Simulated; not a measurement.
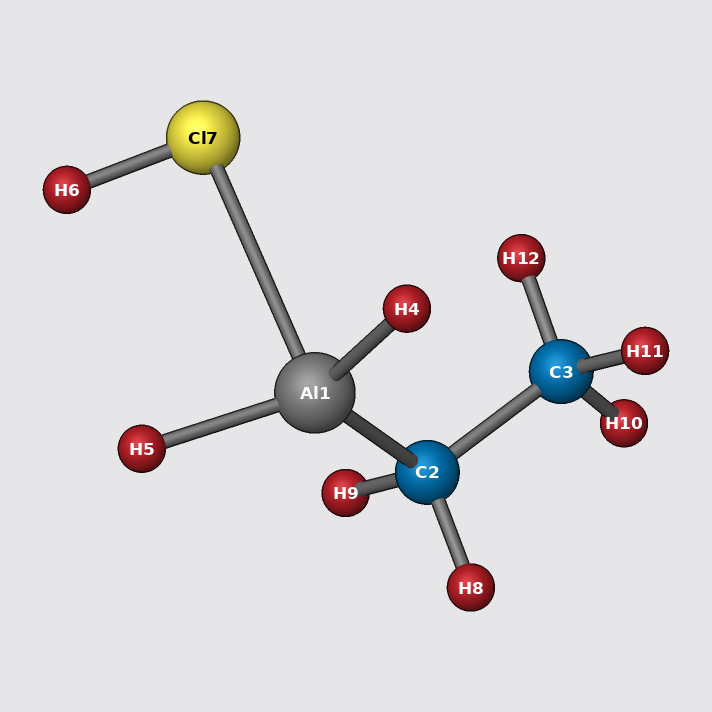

The questions are on Mulliken charges. The geometry was computed by an optimisation with PBE0-D4/def2-TZVP. Method: RKS PBE0-D4/def2-TZVP.

Give the Mulliken charges atom by atom.

```json
{"atom": "Al1", "value (e)": "0.30"}
{"atom": "C2", "value (e)": "−0.41"}
{"atom": "C3", "value (e)": "−0.37"}
{"atom": "H4", "value (e)": "−0.12"}
{"atom": "H5", "value (e)": "−0.14"}
{"atom": "H6", "value (e)": "0.29"}
{"atom": "Cl7", "value (e)": "−0.14"}
{"atom": "H8", "value (e)": "0.11"}
{"atom": "H9", "value (e)": "0.12"}
{"atom": "H10", "value (e)": "0.12"}
{"atom": "H11", "value (e)": "0.13"}
{"atom": "H12", "value (e)": "0.11"}
```

Mulliken values depend strongly on the basis set and can even reverse the polarity of a bond.

Run time: a run of the PBE0-D4/def2-TZVP vibrational analysis behind this (12 atoms in its input) took 2.5 min of wall time on 4 threads of Arm Neoverse V1. The host was shared, and the program was a development build.
